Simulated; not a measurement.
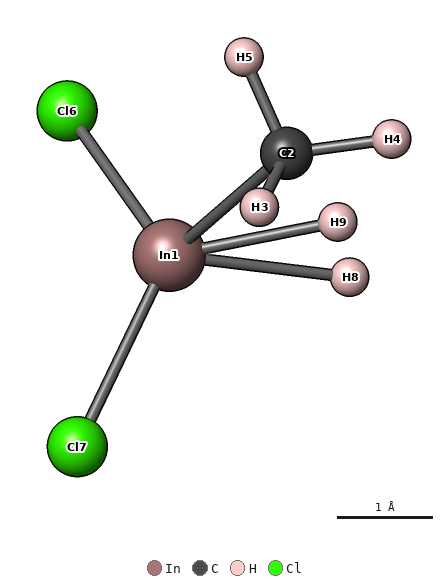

*The input geometry (ball-and-stick view, seen at a tilt; atoms are numbered from 1 in the order of the input). Sticks mark near contacts.*

Bond lengths as drawn: Cl–In 2.35 Å, C–H 1.11 to 1.12 Å, C–In 2.37 Å and H–In 1.87 to 1.97 Å.

## Run report: CH₅Cl₂In, molecular dynamics (part 1 of 3)

System: CH₅Cl₂In.
Method: RKS PBE-D4/def2-SVP.

It belongs to a series of runs on one base structure; here: dynamics from the highest image of the converged band. Figures and captions count atoms from 1; the log counts them from 0 in places.

What the program printed
```
Engine: dft, x86_64-unknown-linux-gnu
Functional definition: PBE
  parameter kappa = 0.804
  parameter beta = 0.06672455060314922
  exchange = pbe_x(kappa = kappa, mu = beta*pi^2/3)
  correlation = pbe_c(beta = beta)
1154 factors; their error is unknown
mean field evaluation 1: about -31308.8294 eV, gradient 5.7e1 eV
mean field evaluation 2: about -31288.4433 eV, gradient 9.1e1 eV
mean field evaluation 4: about -31317.0274 eV, gradient 6.3e0 eV
mean field evaluation 8: about -31317.0945 eV, gradient 2.0e-1 eV
mean field evaluation 16: about -31317.0946 eV, gradient 2.7e-5 eV
mean field -31317.09458873 eV, -1150.8819986466 hartree, gradient 2.7e-5 eV, S^2 0.000000; 0 other end points of the search recorded, 0 dependent functions left out
the calculation of the forces begins
reference -31317.09463693 eV, -1150.8820004179 hartree; 33, 33 occupied and 68, 68 virtual orbitals, 1154 factors
md step     0: t =     0.00 fs  T =   100.0 K  F+E_penalty+E_count = -31317.29483576 eV  E_kin = 0.090482 eV  conserved = -31317.20435376 eV  (27 SCF iters)
these checks for a lower state are left out or cut short: starts, cluster_reference, orbital_swaps, neighbouring_geometries, increment
1154 factors; their error is unknown
mean field -31317.09213884 eV, -1150.8819086149 hartree, gradient 1.4e-5 eV, S^2 0.000000; 0 other end points of the search recorded, 0 dependent functions left out
the calculation of the forces begins
reference -31317.09218706 eV, -1150.8819103869 hartree; 33, 33 occupied and 68, 68 virtual orbitals, 1154 factors
md step     1: t =     0.50 fs  T =    97.3 K  F+E_penalty+E_count = -31317.29229375 eV  E_kin = 0.088001 eV  conserved = -31317.20429277 eV  (29 SCF iters)
[... from here on the SCF iterations and repeated set-up lines of each step are left out, up to the last step ...]
md step     2: t =     1.00 fs  T =    89.6 K  F+E_penalty+E_count = -31317.28520554 eV  E_kin = 0.081041 eV  conserved = -31317.20416499 eV  (29 SCF iters)
md step     3: t =     1.50 fs  T =    79.0 K  F+E_penalty+E_count = -31317.27551962 eV  E_kin = 0.071508 eV  conserved = -31317.20401128 eV  (31 SCF iters)
md step     4: t =     2.00 fs  T =    68.3 K  F+E_penalty+E_count = -31317.26562926 eV  E_kin = 0.061760 eV  conserved = -31317.20386884 eV  (29 SCF iters)
md step     5: t =     2.50 fs  T =    59.7 K  F+E_penalty+E_count = -31317.25777789 eV  E_kin = 0.054013 eV  conserved = -31317.20376471 eV  (29 SCF iters)
md step     6: t =     3.00 fs  T =    55.2 K  F+E_penalty+E_count = -31317.25361732 eV  E_kin = 0.049903 eV  conserved = -31317.20371390 eV  (30 SCF iters)
md step     7: t =     3.50 fs  T =    55.5 K  F+E_penalty+E_count = -31317.25395726 eV  E_kin = 0.050237 eV  conserved = -31317.20371992 eV  (30 SCF iters)
md step     8: t =     4.00 fs  T =    60.7 K  F+E_penalty+E_count = -31317.25870840 eV  E_kin = 0.054934 eV  conserved = -31317.20377457 eV  (30 SCF iters)
md step     9: t =     4.50 fs  T =    69.8 K  F+E_penalty+E_count = -31317.26701996 eV  E_kin = 0.063162 eV  conserved = -31317.20385747 eV  (30 SCF iters)
md step    10: t =     5.00 fs  T =    81.4 K  F+E_penalty+E_count = -31317.27761635 eV  E_kin = 0.073680 eV  conserved = -31317.20393644 eV  (29 SCF iters)
md step    11: t =     5.50 fs  T =    94.3 K  F+E_penalty+E_count = -31317.28932547 eV  E_kin = 0.085356 eV  conserved = -31317.20396929 eV  (29 SCF iters)
md step    12: t =     6.00 fs  T =   108.1 K  F+E_penalty+E_count = -31317.30174780 eV  E_kin = 0.097835 eV  conserved = -31317.20391309 eV  (30 SCF iters)
md step    13: t =     6.50 fs  T =   124.0 K  F+E_penalty+E_count = -31317.31591681 eV  E_kin = 0.112176 eV  conserved = -31317.20374070 eV  (30 SCF iters)
md step    14: t =     7.00 fs  T =   145.0 K  F+E_penalty+E_count = -31317.33469515 eV  E_kin = 0.131235 eV  conserved = -31317.20346048 eV  (29 SCF iters)
md step    15: t =     7.50 fs  T =   176.3 K  F+E_penalty+E_count = -31317.36261786 eV  E_kin = 0.159490 eV  conserved = -31317.20312758 eV  (29 SCF iters)
md step    16: t =     8.00 fs  T =   223.5 K  F+E_penalty+E_count = -31317.40503898 eV  E_kin = 0.202205 eV  conserved = -31317.20283383 eV  (29 SCF iters)
md step    17: t =     8.50 fs  T =   291.9 K  F+E_penalty+E_count = -31317.46675569 eV  E_kin = 0.264077 eV  conserved = -31317.20267902 eV  (28 SCF iters)
md step    18: t =     9.00 fs  T =   384.4 K  F+E_penalty+E_count = -31317.55054580 eV  E_kin = 0.347796 eV  conserved = -31317.20274981 eV  (27 SCF iters)
md step    19: t =     9.50 fs  T =   500.4 K  F+E_penalty+E_count = -31317.65594146 eV  E_kin = 0.452807 eV  conserved = -31317.20313407 eV  (27 SCF iters, 3 dispersion substeps)
md step    20: t =    10.00 fs  T =   634.5 K  F+E_penalty+E_count = -31317.77805427 eV  E_kin = 0.574089 eV  conserved = -31317.20396534 eV  (28 SCF iters, 3 dispersion substeps)
md step    21: t =    10.50 fs  T =   774.1 K  F+E_penalty+E_count = -31317.90587653 eV  E_kin = 0.700444 eV  conserved = -31317.20543205 eV  (28 SCF iters, 3 dispersion substeps)
md step    22: t =    11.00 fs  T =   897.9 K  F+E_penalty+E_count = -31318.02006075 eV  E_kin = 0.812424 eV  conserved = -31317.20763693 eV  (28 SCF iters, 3 dispersion substeps)
md step    23: t =    11.50 fs  T =   975.0 K  F+E_penalty+E_count = -31318.09239929 eV  E_kin = 0.882186 eV  conserved = -31317.21021304 eV  (28 SCF iters, 3 dispersion substeps)
md step    24: t =    12.00 fs  T =   973.6 K  F+E_penalty+E_count = -31318.09267581 eV  E_kin = 0.880891 eV  conserved = -31317.21178511 eV  (26 SCF iters, 3 dispersion substeps)
md step    25: t =    12.50 fs  T =   883.6 K  F+E_penalty+E_count = -31318.00967111 eV  E_kin = 0.799543 eV  conserved = -31317.21012814 eV  (27 SCF iters, 3 dispersion substeps)
md step    26: t =    13.00 fs  T =   748.3 K  F+E_penalty+E_count = -31317.88146249 eV  E_kin = 0.677040 eV  conserved = -31317.20442239 eV  (27 SCF iters, 3 dispersion substeps)
md step    27: t =    13.50 fs  T =   665.6 K  F+E_penalty+E_count = -31317.80081761 eV  E_kin = 0.602216 eV  conserved = -31317.19860120 eV  (27 SCF iters, 3 dispersion substeps)
md step    28: t =    14.00 fs  T =   724.9 K  F+E_penalty+E_count = -31317.85474291 eV  E_kin = 0.655897 eV  conserved = -31317.19884609 eV  (26 SCF iters, 3 dispersion substeps)
md step    29: t =    14.50 fs  T =   922.2 K  F+E_penalty+E_count = -31318.03948123 eV  E_kin = 0.834392 eV  conserved = -31317.20508934 eV  (28 SCF iters, 3 dispersion substeps)
md step    30: t =    15.00 fs  T =  1161.0 K  F+E_penalty+E_count = -31318.26160980 eV  E_kin = 1.050533 eV  conserved = -31317.21107642 eV  (26 SCF iters, 3 dispersion substeps)
md step    31: t =    15.50 fs  T =  1339.0 K  F+E_penalty+E_count = -31318.42443231 eV  E_kin = 1.211550 eV  conserved = -31317.21288235 eV  (27 SCF iters, 3 dispersion substeps)
md step    32: t =    16.00 fs  T =  1411.7 K  F+E_penalty+E_count = -31318.48869784 eV  E_kin = 1.277375 eV  conserved = -31317.21132320 eV  (26 SCF iters, 3 dispersion substeps)
md step    33: t =    16.50 fs  T =  1391.1 K  F+E_penalty+E_count = -31318.46729852 eV  E_kin = 1.258694 eV  conserved = -31317.20860480 eV  (26 SCF iters, 3 dispersion substeps)
md step    34: t =    17.00 fs  T =  1313.9 K  F+E_penalty+E_count = -31318.39492933 eV  E_kin = 1.188800 eV  conserved = -31317.20612939 eV  (27 SCF iters, 3 dispersion substeps)
md step    35: t =    17.50 fs  T =  1217.7 K  F+E_penalty+E_count = -31318.30620611 eV  E_kin = 1.101843 eV  conserved = -31317.20436355 eV  (27 SCF iters, 3 dispersion substeps)
md step    36: t =    18.00 fs  T =  1131.4 K  F+E_penalty+E_count = -31318.22699906 eV  E_kin = 1.023681 eV  conserved = -31317.20331831 eV  (26 SCF iters, 3 dispersion substeps)
md step    37: t =    18.50 fs  T =  1072.3 K  F+E_penalty+E_count = -31318.17313570 eV  E_kin = 0.970280 eV  conserved = -31317.20285576 eV  (27 SCF iters, 3 dispersion substeps)
md step    38: t =    19.00 fs  T =  1048.9 K  F+E_penalty+E_count = -31318.15188715 eV  E_kin = 0.949085 eV  conserved = -31317.20280194 eV  (27 SCF iters, 3 dispersion substeps)
md step    39: t =    19.50 fs  T =  1062.4 K  F+E_penalty+E_count = -31318.16431140 eV  E_kin = 0.961325 eV  conserved = -31317.20298623 eV  (28 SCF iters, 3 dispersion substeps)
md step    40: t =    20.00 fs  T =  1110.1 K  F+E_penalty+E_count = -31318.20770230 eV  E_kin = 1.004427 eV  conserved = -31317.20327530 eV  (28 SCF iters, 3 dispersion substeps)
md step    41: t =    20.50 fs  T =  1186.9 K  F+E_penalty+E_count = -31318.27756324 eV  E_kin = 1.073955 eV  conserved = -31317.20360778 eV  (27 SCF iters, 3 dispersion substeps)
md step    42: t =    21.00 fs  T =  1287.0 K  F+E_penalty+E_count = -31318.36855687 eV  E_kin = 1.164543 eV  conserved = -31317.20401362 eV  (27 SCF iters, 3 dispersion substeps)
md step    43: t =    21.50 fs  T =  1403.1 K  F+E_penalty+E_count = -31318.47414016 eV  E_kin = 1.269534 eV  conserved = -31317.20460657 eV  (28 SCF iters, 3 dispersion substeps)
md step    44: t =    22.00 fs  T =  1524.6 K  F+E_penalty+E_count = -31318.58501569 eV  E_kin = 1.379467 eV  conserved = -31317.20554908 eV  (28 SCF iters, 3 dispersion substeps)
md step    45: t =    22.50 fs  T =  1635.7 K  F+E_penalty+E_count = -31318.68701293 eV  E_kin = 1.480048 eV  conserved = -31317.20696483 eV  (28 SCF iters, 3 dispersion substeps)
md step    46: t =    23.00 fs  T =  1714.2 K  F+E_penalty+E_count = -31318.75980002 eV  E_kin = 1.551039 eV  conserved = -31317.20876121 eV  (27 SCF iters, 3 dispersion substeps)
md step    47: t =    23.50 fs  T =  1733.8 K  F+E_penalty+E_count = -31318.77914471 eV  E_kin = 1.568803 eV  conserved = -31317.21034211 eV  (28 SCF iters, 3 dispersion substeps)
md step    48: t =    24.00 fs  T =  1675.8 K  F+E_penalty+E_count = -31318.72672442 eV  E_kin = 1.516318 eV  conserved = -31317.21040656 eV  (28 SCF iters, 3 dispersion substeps)
md step    49: t =    24.50 fs  T =  1548.9 K  F+E_penalty+E_count = -31318.60908098 eV  E_kin = 1.401474 eV  conserved = -31317.20760708 eV  (28 SCF iters, 3 dispersion substeps)
md step    50: t =    25.00 fs  T =  1405.7 K  F+E_penalty+E_count = -31318.47448021 eV  E_kin = 1.271883 eV  conserved = -31317.20259724 eV  (28 SCF iters, 3 dispersion substeps)
md step    51: t =    25.50 fs  T =  1326.3 K  F+E_penalty+E_count = -31318.39930192 eV  E_kin = 1.200055 eV  conserved = -31317.19924714 eV  (27 SCF iters, 3 dispersion substeps)
md step    52: t =    26.00 fs  T =  1360.8 K  F+E_penalty+E_count = -31318.43225345 eV  E_kin = 1.231272 eV  conserved = -31317.20098139 eV  (28 SCF iters, 3 dispersion substeps)
md step    53: t =    26.50 fs  T =  1483.2 K  F+E_penalty+E_count = -31318.54814138 eV  E_kin = 1.342067 eV  conserved = -31317.20607398 eV  (29 SCF iters, 3 dispersion substeps)
md step    54: t =    27.00 fs  T =  1614.9 K  F+E_penalty+E_count = -31318.67127471 eV  E_kin = 1.461231 eV  conserved = -31317.21004370 eV  (29 SCF iters, 3 dispersion substeps)
md step    55: t =    27.50 fs  T =  1687.9 K  F+E_penalty+E_count = -31318.73810769 eV  E_kin = 1.527262 eV  conserved = -31317.21084590 eV  (29 SCF iters, 3 dispersion substeps)
md step    56: t =    28.00 fs  T =  1680.4 K  F+E_penalty+E_count = -31318.72982970 eV  E_kin = 1.520483 eV  conserved = -31317.20934689 eV  (29 SCF iters, 3 dispersion substeps)
md step    57: t =    28.50 fs  T =  1609.4 K  F+E_penalty+E_count = -31318.66334428 eV  E_kin = 1.456220 eV  conserved = -31317.20712417 eV  (28 SCF iters, 3 dispersion substeps)
md step    58: t =    29.00 fs  T =  1507.3 K  F+E_penalty+E_count = -31318.56903453 eV  E_kin = 1.363838 eV  conserved = -31317.20519663 eV  (28 SCF iters, 3 dispersion substeps)
md step    59: t =    29.50 fs  T =  1404.6 K  F+E_penalty+E_count = -31318.47486926 eV  E_kin = 1.270939 eV  conserved = -31317.20393062 eV  (28 SCF iters, 3 dispersion substeps)
md step    60: t =    30.00 fs  T =  1322.5 K  F+E_penalty+E_count = -31318.39989832 eV  E_kin = 1.196603 eV  conserved = -31317.20329483 eV  (28 SCF iters, 3 dispersion substeps)
md step    61: t =    30.50 fs  T =  1272.0 K  F+E_penalty+E_count = -31318.35398693 eV  E_kin = 1.150897 eV  conserved = -31317.20308959 eV  (30 SCF iters, 3 dispersion substeps)
md step    62: t =    31.00 fs  T =  1256.9 K  F+E_penalty+E_count = -31318.34041197 eV  E_kin = 1.137305 eV  conserved = -31317.20310674 eV  (29 SCF iters, 3 dispersion substeps)
md step    63: t =    31.50 fs  T =  1277.2 K  F+E_penalty+E_count = -31318.35886374 eV  E_kin = 1.155641 eV  conserved = -31317.20322319 eV  (30 SCF iters, 3 dispersion substeps)
md step    64: t =    32.00 fs  T =  1330.6 K  F+E_penalty+E_count = -31318.40734782 eV  E_kin = 1.203918 eV  conserved = -31317.20342938 eV  (30 SCF iters, 3 dispersion substeps)
md step    65: t =    32.50 fs  T =  1413.1 K  F+E_penalty+E_count = -31318.48241100 eV  E_kin = 1.278597 eV  conserved = -31317.20381360 eV  (29 SCF iters, 3 dispersion substeps)
md step    66: t =    33.00 fs  T =  1517.8 K  F+E_penalty+E_count = -31318.57789477 eV  E_kin = 1.373374 eV  conserved = -31317.20452054 eV  (27 SCF iters, 3 dispersion substeps)
md step    67: t =    33.50 fs  T =  1632.6 K  F+E_penalty+E_count = -31318.68288929 eV  E_kin = 1.477186 eV  conserved = -31317.20570291 eV  (27 SCF iters, 3 dispersion substeps)
md step    68: t =    34.00 fs  T =  1737.8 K  F+E_penalty+E_count = -31318.77978859 eV  E_kin = 1.572366 eV  conserved = -31317.20742230 eV  (28 SCF iters, 3 dispersion substeps)
md step    69: t =    34.50 fs  T =  1806.6 K  F+E_penalty+E_count = -31318.84407076 eV  E_kin = 1.634636 eV  conserved = -31317.20943507 eV  (28 SCF iters, 3 dispersion substeps)
md step    70: t =    35.00 fs  T =  1810.5 K  F+E_penalty+E_count = -31318.84900536 eV  E_kin = 1.638135 eV  conserved = -31317.21087032 eV  (28 SCF iters, 3 dispersion substeps)
md step    71: t =    35.50 fs  T =  1734.4 K  F+E_penalty+E_count = -31318.77950572 eV  E_kin = 1.569330 eV  conserved = -31317.21017589 eV  (27 SCF iters, 3 dispersion substeps)
md step    72: t =    36.00 fs  T =  1600.2 K  F+E_penalty+E_count = -31318.65419622 eV  E_kin = 1.447935 eV  conserved = -31317.20626081 eV  (27 SCF iters, 3 dispersion substeps)
md step    73: t =    36.50 fs  T =  1477.2 K  F+E_penalty+E_count = -31318.53750126 eV  E_kin = 1.336606 eV  conserved = -31317.20089575 eV  (28 SCF iters, 3 dispersion substeps)
md step    74: t =    37.00 fs  T =  1449.3 K  F+E_penalty+E_count = -31318.51009426 eV  E_kin = 1.311332 eV  conserved = -31317.19876270 eV  (28 SCF iters, 3 dispersion substeps)
md step    75: t =    37.50 fs  T =  1548.0 K  F+E_penalty+E_count = -31318.60278131 eV  E_kin = 1.400644 eV  conserved = -31317.20213726 eV  (28 SCF iters, 3 dispersion substeps)
md step    76: t =    38.00 fs  T =  1722.2 K  F+E_penalty+E_count = -31318.76590042 eV  E_kin = 1.558314 eV  conserved = -31317.20758676 eV  (28 SCF iters, 3 dispersion substeps)
md step    77: t =    38.50 fs  T =  1884.8 K  F+E_penalty+E_count = -31318.91608237 eV  E_kin = 1.705380 eV  conserved = -31317.21070230 eV  (28 SCF iters, 3 dispersion substeps)
md step    78: t =    39.00 fs  T =  1977.4 K  F+E_penalty+E_count = -31318.99972039 eV  E_kin = 1.789168 eV  conserved = -31317.21055223 eV  (26 SCF iters, 3 dispersion substeps)
md step    79: t =    39.50 fs  T =  1991.8 K  F+E_penalty+E_count = -31319.01090227 eV  E_kin = 1.802250 eV  conserved = -31317.20865206 eV  (27 SCF iters, 3 dispersion substeps)
md step    80: t =    40.00 fs  T =  1951.5 K  F+E_penalty+E_count = -31318.97240172 eV  E_kin = 1.765796 eV  conserved = -31317.20660553 eV  (28 SCF iters, 3 dispersion substeps)
md step    81: t =    40.50 fs  T =  1886.6 K  F+E_penalty+E_count = -31318.91226666 eV  E_kin = 1.707076 eV  conserved = -31317.20519115 eV  (28 SCF iters, 3 dispersion substeps)
md step    82: t =    41.00 fs  T =  1819.9 K  F+E_penalty+E_count = -31318.85116049 eV  E_kin = 1.646672 eV  conserved = -31317.20448889 eV  (29 SCF iters, 3 dispersion substeps)
md step    83: t =    41.50 fs  T =  1763.7 K  F+E_penalty+E_count = -31318.80004356 eV  E_kin = 1.595799 eV  conserved = -31317.20424477 eV  (29 SCF iters, 3 dispersion substeps)
md step    84: t =    42.00 fs  T =  1723.0 K  F+E_penalty+E_count = -31318.76319189 eV  E_kin = 1.559022 eV  conserved = -31317.20416983 eV  (27 SCF iters, 3 dispersion substeps)
md step    85: t =    42.50 fs  T =  1699.9 K  F+E_penalty+E_count = -31318.74216899 eV  E_kin = 1.538078 eV  conserved = -31317.20409133 eV  (27 SCF iters, 3 dispersion substeps)
md step    86: t =    43.00 fs  T =  1695.8 K  F+E_penalty+E_count = -31318.73838324 eV  E_kin = 1.534403 eV  conserved = -31317.20397979 eV  (28 SCF iters, 3 dispersion substeps)
md step    87: t =    43.50 fs  T =  1712.7 K  F+E_penalty+E_count = -31318.75362164 eV  E_kin = 1.549708 eV  conserved = -31317.20391326 eV  (28 SCF iters, 3 dispersion substeps)
md step    88: t =    44.00 fs  T =  1751.6 K  F+E_penalty+E_count = -31318.78893290 eV  E_kin = 1.584904 eV  conserved = -31317.20402902 eV  (27 SCF iters, 3 dispersion substeps)
md step    89: t =    44.50 fs  T =  1810.4 K  F+E_penalty+E_count = -31318.84254627 eV  E_kin = 1.638055 eV  conserved = -31317.20449148 eV  (30 SCF iters, 3 dispersion substeps)
md step    90: t =    45.00 fs  T =  1881.1 K  F+E_penalty+E_count = -31318.90748715 eV  E_kin = 1.702043 eV  conserved = -31317.20544384 eV  (29 SCF iters, 3 dispersion substeps)
md step    91: t =    45.50 fs  T =  1948.3 K  F+E_penalty+E_count = -31318.96974752 eV  E_kin = 1.762839 eV  conserved = -31317.20690853 eV  (27 SCF iters, 3 dispersion substeps)
md step    92: t =    46.00 fs  T =  1989.3 K  F+E_penalty+E_count = -31319.00858551 eV  E_kin = 1.799992 eV  conserved = -31317.20859363 eV  (28 SCF iters, 3 dispersion substeps)
md step    93: t =    46.50 fs  T =  1980.6 K  F+E_penalty+E_count = -31319.00176016 eV  E_kin = 1.792104 eV  conserved = -31317.20965639 eV  (27 SCF iters, 3 dispersion substeps)
```

A run of the PBE-D4/def2-SVP dynamics calculation behind this (9 atoms in its input) needed 6.1 min on 2 threads of Arm Neoverse V1, with a peak memory of 0.14 GiB. Command: `dft run input.yaml --threads 2 --pin off --max-ram 3072MiB --backend cpu --events-out ev --progress --plain --runs-dir out`. The host was shared, so the time is rough. The program was a development build.
